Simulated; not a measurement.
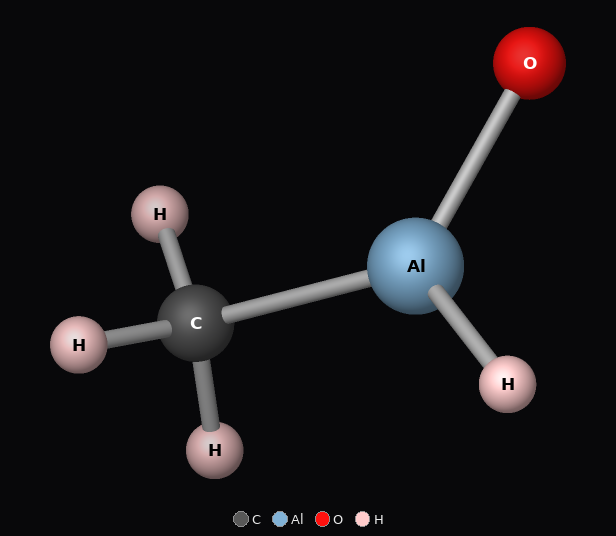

Every bond is drawn as one stick, whatever its order.

Charge 0, doublet. The geometry was computed by an optimisation with PBE0-D4/def2-TZVP. No frequency run is at hand to confirm it as a minimum.

Which formula does it have?

Answer. CH₄AlO, 7 atoms: 1 carbon, 4 hydrogen, 1 aluminium and 1 oxygen.

How many bonds of each kind are drawn?

Answer. 3 C–H, 1 C–Al, 1 Al–O, 1 Al–H.

What is its SMILES?

Answer. [CH3][AlH][O]

The PBE0-D4/def2-TZVP relaxation behind this (7 atoms in its input) took 49 s of wall time on 2 threads of Arm Neoverse V2. The host was shared, and the program was a development build.
